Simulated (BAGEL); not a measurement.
**doublet [CH2Cl2]+, step by step**

Wanted: a series of 9 runs (UHF/ANO-RCC-MB, HF/ANO-RCC-VDZ, UHF/ANO-RCC-VDZ, HF/ANO-RCC-VDZP, UHF/ANO-RCC-VDZP, HF/ANO-RCC-VTZP, UHF/ANO-RCC-VTZP, HF/ANO-RCC-VQZP, and more) of CH2Cl2. 

The results are computed with BAGEL 1.2.2.

6 further runs of the same task are left out: 6 set aside as unsound or not needed.

**1. The molecule**

[CH2Cl2]+ has 5 atoms, charge +1, and is taken as a doublet. SMILES of the parent species: `ClCCl`. The coordinates come from a PBE0-D4/def2-TZVP relaxation. That shape belongs to the parent species and isn't relaxed for this state.

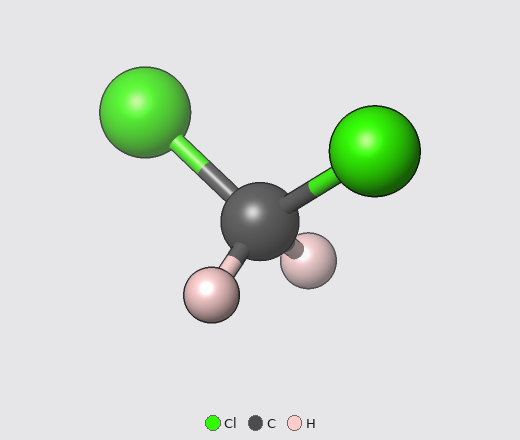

Viewed from a chosen angle; chlorine green, carbon dark grey, hydrogen pink.

**2. A single-point energy at UHF/ANO-RCC-MB (DKH2, density fitting with tzvpp-jkfit, property ionisation energy) (run 1)**

job.json reads:

```json
{ "bagel" : [

{
  "title" : "molecule",
  "basis" : "ano-rcc-mb.json",
  "df_basis" : "tzvpp-jkfit",
  "angstrom" : "true",
  "dkh" : "true",
  "geometry" : [
    { "atom" : "Cl", "xyz" : [       1.630750,      -0.338670,       0.265360 ] },
    { "atom" : "C", "xyz" : [      -0.101090,      -0.082670,       0.062890 ] },
    { "atom" : "Cl", "xyz" : [      -0.474220,       1.284450,      -0.984760 ] },
    { "atom" : "H", "xyz" : [      -0.525010,      -0.976700,      -0.384090 ] },
    { "atom" : "H", "xyz" : [      -0.530410,       0.113600,       1.040610 ] }
  ]
},

{ "title" : "uhf", "charge" : 1, "nopen" : 1 },

{ "title" : "print", "file" : "orbitals.molden", "orbitals" : "true" }

]}
```

The basis set ANO-RCC-MB is read from a file made from the Basis Set Exchange's data (not shown).

Started as:

```
BAGEL_NUM_THREADS=1 BAGEL job.json > job.out
```

Output:

```text
* using 1 threads per process

  ===============================================================
  ===============================================================

  *** Geometry ***

  { "atom" : "Cl", "xyz" : [      3.081671,     -0.639994,      0.501458 ] },
  { "atom" : "C", "xyz" : [     -0.191032,     -0.156224,      0.118845 ] },
  { "atom" : "Cl", "xyz" : [     -0.896146,      2.427259,     -1.860927 ] },
  { "atom" : "H", "xyz" : [     -0.992125,     -1.845696,     -0.725825 ] },
  { "atom" : "H", "xyz" : [     -1.002330,      0.214673,      1.966468 ] },

  Number of auxiliary basis functions:      367

  Since a DF basis is specified, we compute 2- and 3-index integrals:
    o Being stored without compression. Storage requirement is 0.002 GB

  Number of basis functions:       25
  Number of electrons      :       42

    * METHOD: MOLECULE                             0.12

  *** Open-shell HF ***

  === Nuclear Repulsion ===
   134.8402118424

      * DIIS with orbital gradients will be used.

  === UHF iteration (ano-rcc-mb.json) ===
      0       -960.10573546          0.05193736           0.02
      1       -960.23907193          0.02900528           0.02
      2       -960.27168727          0.01272361           0.02
[... 27 lines of this table left out ...]
     30       -960.28170079          0.00000001           0.02
    * SCF iteration converged.

    * S^2 (UHF) is 0.7522

    * Permanent dipole moment:
           (    0.635357,     0.519594,    -0.395223) a.u.

    * METHOD: UHF                                  0.69

    * METHOD: PRINT                                0.00

  ===============================================================
```

Run time: 0.93 s. Hardware: 1 thread of Arm Neoverse V1, shared host; peak memory 0.082 GiB.

**3. Singlet neutral CH2Cl2: a single-point energy at HF/ANO-RCC-VDZ (DKH2, density fitting with tzvpp-jkfit, property ionisation energy) (run 2)**

calc.json reads:

```json
{ "bagel": [

{
  "title": "molecule",
  "basis": "ano-rcc-vdz.json",
  "df_basis": "tzvpp-jkfit",
  "angstrom": "true",
  "dkh": "true",
  "geometry": [
    { "atom": "Cl", "xyz": [    1.630750,   -0.338670,    0.265360 ] },
    { "atom": "C", "xyz": [   -0.101090,   -0.082670,    0.062890 ] },
    { "atom": "Cl", "xyz": [   -0.474220,    1.284450,   -0.984760 ] },
    { "atom": "H", "xyz": [   -0.525010,   -0.976700,   -0.384090 ] },
    { "atom": "H", "xyz": [   -0.530410,    0.113600,    1.040610 ] }
  ]
},
{ "title": "hf" },
{ "title": "print", "file": "orbitals.molden", "orbitals": "true" }

]}
```

The basis set ANO-RCC-VDZ is read from a file made from the Basis Set Exchange's data (not shown).

Started as:

```
BAGEL_NUM_THREADS=1 BAGEL calc.json > calc.out
```

Output:

```text
* using 1 threads per process

  ===============================================================
  ===============================================================

  *** Geometry ***

  { "atom" : "Cl", "xyz" : [      3.081671,     -0.639994,      0.501458 ] },
  { "atom" : "C", "xyz" : [     -0.191032,     -0.156224,      0.118845 ] },
  { "atom" : "Cl", "xyz" : [     -0.896146,      2.427259,     -1.860927 ] },
  { "atom" : "H", "xyz" : [     -0.992125,     -1.845696,     -0.725825 ] },
  { "atom" : "H", "xyz" : [     -1.002330,      0.214673,      1.966468 ] },

  Number of auxiliary basis functions:      367

  Since a DF basis is specified, we compute 2- and 3-index integrals:
    o Being stored without compression. Storage requirement is 0.004 GB

  Number of basis functions:       39
  Number of electrons      :       42

    * METHOD: MOLECULE                             0.13

  *** RHF ***

  === Nuclear Repulsion ===
   134.8402118424

      * DIIS with orbital gradients will be used.

  === RHF iteration (ano-rcc-vdz.json) ===
      0       -960.79646772          0.01223883           0.02
      1       -960.82458399          0.00349984           0.01
      2       -960.82688496          0.00129198           0.01
      3       -960.82726429          0.00030960           0.01
      4       -960.82728845          0.00008763           0.01
      5       -960.82729252          0.00001589           0.01
      6       -960.82729260          0.00000293           0.02
      7       -960.82729261          0.00000045           0.02
      8       -960.82729261          0.00000010           0.02
      9       -960.82729261          0.00000004           0.02
     10       -960.82729261          0.00000001           0.01
    * SCF iteration converged.

    * Permanent dipole moment:
           (    0.625718,     0.511702,    -0.389226) a.u.

    * METHOD: HF                                   0.32

    * METHOD: PRINT                                0.01

  ===============================================================
```

Run time: 0.58 s. Hardware: 1 thread of Arm Neoverse V1, shared host; peak memory 0.083 GiB.

**4. The energy at UHF/ANO-RCC-VDZ (DKH2, density fitting with tzvpp-jkfit, property ionisation energy) (run 3)**

input.json reads:

```json
{ "bagel" : [

{
  "title" : "molecule",
  "basis" : "ano-rcc-vdz.json",
  "df_basis" : "tzvpp-jkfit",
  "angstrom" : true,
  "dkh" : true,
  "geometry" : [
    { "atom" : "Cl", "xyz" : [       1.630750,      -0.338670,       0.265360 ] },
    { "atom" : "C", "xyz" : [      -0.101090,      -0.082670,       0.062890 ] },
    { "atom" : "Cl", "xyz" : [      -0.474220,       1.284450,      -0.984760 ] },
    { "atom" : "H", "xyz" : [      -0.525010,      -0.976700,      -0.384090 ] },
    { "atom" : "H", "xyz" : [      -0.530410,       0.113600,       1.040610 ] }
  ]
},

{ "title" : "uhf", "charge" : 1, "nopen" : 1 },

{ "title" : "print", "file" : "orbitals.molden", "orbitals" : true }

]}
```

The basis set ANO-RCC-VDZ is read from a file made from the Basis Set Exchange's data (not shown).

Started as:

```
BAGEL_NUM_THREADS=1 BAGEL input.json > input.out
```

Output:

```text
* using 1 threads per process

  ===============================================================
  ===============================================================

  *** Geometry ***

  { "atom" : "Cl", "xyz" : [      3.081671,     -0.639994,      0.501458 ] },
  { "atom" : "C", "xyz" : [     -0.191032,     -0.156224,      0.118845 ] },
  { "atom" : "Cl", "xyz" : [     -0.896146,      2.427259,     -1.860927 ] },
  { "atom" : "H", "xyz" : [     -0.992125,     -1.845696,     -0.725825 ] },
  { "atom" : "H", "xyz" : [     -1.002330,      0.214673,      1.966468 ] },

  Number of auxiliary basis functions:      367

  Since a DF basis is specified, we compute 2- and 3-index integrals:
    o Being stored without compression. Storage requirement is 0.004 GB

  Number of basis functions:       39
  Number of electrons      :       42

    * METHOD: MOLECULE                             0.13

  *** Open-shell HF ***

  === Nuclear Repulsion ===
   134.8402118424

      * DIIS with orbital gradients will be used.

  === UHF iteration (ano-rcc-vdz.json) ===
      0       -960.33177811          0.03208679           0.03
      1       -960.38000666          0.01567828           0.03
      2       -960.38860907          0.00854777           0.03
[... 18 lines of this table left out ...]
     21       -960.39318457          0.00000001           0.03
    * SCF iteration converged.

    * S^2 (UHF) is 0.7598

    * Permanent dipole moment:
           (    0.653527,     0.534449,    -0.406524) a.u.

    * METHOD: UHF                                  0.83

    * METHOD: PRINT                                0.01

  ===============================================================
```

Run time: 1.1 s. Hardware: 1 thread of Arm Neoverse V1, shared host; peak memory 0.083 GiB.

Runs 4 to 8 aren't shown in full; the table further down has their settings and results.

**5. A single-point energy at UHF/ANO-RCC-VQZP (DKH2, density fitting with qzvpp-jkfit, property ionisation energy) (run 9)**

input.json reads:

```json
{ "bagel" : [

{
  "title" : "molecule",
  "basis" : "ano-rcc-vqzp.json",
  "df_basis" : "qzvpp-jkfit",
  "angstrom" : "true",
  "dkh" : "true",
  "geometry" : [
    { "atom" : "Cl", "xyz" : [    1.630750,   -0.338670,    0.265360 ] },
    { "atom" : "C", "xyz" : [   -0.101090,   -0.082670,    0.062890 ] },
    { "atom" : "Cl", "xyz" : [   -0.474220,    1.284450,   -0.984760 ] },
    { "atom" : "H", "xyz" : [   -0.525010,   -0.976700,   -0.384090 ] },
    { "atom" : "H", "xyz" : [   -0.530410,    0.113600,    1.040610 ] }
  ]
},
{ "title" : "uhf", "charge" : 1, "nopen" : 1 },
{ "title" : "print", "file" : "orbitals.molden", "orbitals" : "true" }

]}
```

The basis set ANO-RCC-VQZP is read from a file made from the Basis Set Exchange's data (not shown).

Started as:

```
BAGEL_NUM_THREADS=1 BAGEL input.json > input.out
```

Output:

```text
* using 1 threads per process

  ===============================================================
  ===============================================================

  *** Geometry ***

  { "atom" : "Cl", "xyz" : [      3.081671,     -0.639994,      0.501458 ] },
  { "atom" : "C", "xyz" : [     -0.191032,     -0.156224,      0.118845 ] },
  { "atom" : "Cl", "xyz" : [     -0.896146,      2.427259,     -1.860927 ] },
  { "atom" : "H", "xyz" : [     -0.992125,     -1.845696,     -0.725825 ] },
  { "atom" : "H", "xyz" : [     -1.002330,      0.214673,      1.966468 ] },

  Number of auxiliary basis functions:      367

  Since a DF basis is specified, we compute 2- and 3-index integrals:
    o Being stored without compression. Storage requirement is 0.159 GB

  Number of basis functions:      233
  Number of electrons      :       42

    * METHOD: MOLECULE                             0.74

  *** Open-shell HF ***

  === Nuclear Repulsion ===
   134.8402118424

      * DIIS with orbital gradients will be used.

  === UHF iteration (ano-rcc-vqzp.json) ===
      0       -960.43464667          0.00993991           0.31
      1       -960.48820483          0.00554521           0.34
      2       -960.49903499          0.00323319           0.35
[... 16 lines of this table left out ...]
     19       -960.50628294          0.00000001           0.34
    * SCF iteration converged.

    * S^2 (UHF) is 0.7678

    * Permanent dipole moment:
           (    0.535941,     0.438287,    -0.333380) a.u.

    * METHOD: UHF                                  8.15

    * METHOD: PRINT                                0.14

  ===============================================================
```

Wall time 9.3 s (1 thread of Arm Neoverse V1, shared host); peak memory 0.28 GiB.

**6. Overview of the runs**

```csv
run,level,integral approximation,partner,energy (Eh),⟨S²⟩,wall time
1,"UHF/ANO-RCC-MB (DKH2, density fitting with tzvpp-jkfit, property ionisation energy)",tzvpp-jkfit,cation,-960.281701,0.752,0.93 s
2,"HF/ANO-RCC-VDZ (DKH2, density fitting with tzvpp-jkfit, property ionisation energy)",tzvpp-jkfit,base,-960.827293,–,0.58 s
3,"UHF/ANO-RCC-VDZ (DKH2, density fitting with tzvpp-jkfit, property ionisation energy)",tzvpp-jkfit,cation,-960.393185,0.760,1.1 s
4,"HF/ANO-RCC-VDZP (DKH2, density fitting with tzvpp-jkfit, property ionisation energy)",tzvpp-jkfit,base,-960.908911,–,1 s
5,"UHF/ANO-RCC-VDZP (DKH2, density fitting with tzvpp-jkfit, property ionisation energy)",tzvpp-jkfit,cation,-960.489448,0.765,2 s
6,"HF/ANO-RCC-VTZP (DKH2, density fitting with tzvpp-jkfit, property ionisation energy)",tzvpp-jkfit,base,-960.920801,–,2.2 s
7,"UHF/ANO-RCC-VTZP (DKH2, density fitting with tzvpp-jkfit, property ionisation energy)",tzvpp-jkfit,cation,-960.504352,0.768,4.5 s
8,"HF/ANO-RCC-VQZP (DKH2, density fitting with qzvpp-jkfit, property ionisation energy)",qzvpp-jkfit,base,-960.922471,–,4.5 s
9,"UHF/ANO-RCC-VQZP (DKH2, density fitting with qzvpp-jkfit, property ionisation energy)",qzvpp-jkfit,cation,-960.506283,0.768,9.3 s
```

**7. Summary of results**

```
                                                           quantity          value
                              run 9, UHF/ANO-RCC-VQZP: total energy  -960.50628 Eh
                                      run 9, UHF/ANO-RCC-VQZP: ⟨S²⟩          0.768
 vertical ionisation energy (to the doublet cation), HF/ANO-RCC-VDZ      11.813 eV
vertical ionisation energy (to the doublet cation), HF/ANO-RCC-VDZP      11.414 eV
vertical ionisation energy (to the doublet cation), HF/ANO-RCC-VTZP      11.332 eV
vertical ionisation energy (to the doublet cation), HF/ANO-RCC-VQZP      11.325 eV
```

**Reading.** At HF/ANO-RCC-VDZ: the vertical ionisation energy comes to 11.81 eV (1140 kJ/mol). −ε(HOMO) before ionisation, 12.43 eV, is 0.62 eV above this ionisation energy. At HF/ANO-RCC-VDZP: removing an electron at fixed nuclei costs 11.41 eV (1101 kJ/mol). −ε(HOMO) before ionisation, 12.14 eV, is 0.73 eV above this ionisation energy. At HF/ANO-RCC-VTZP: the vertical ionisation energy comes to 11.33 eV (261 kcal/mol). The negative HOMO energy of the first species, 12.11 eV, lies 0.78 eV above that difference. In run 1 the basis is minimal, so the values are rough. All runs together took 26 s, the longest 9.3 s.
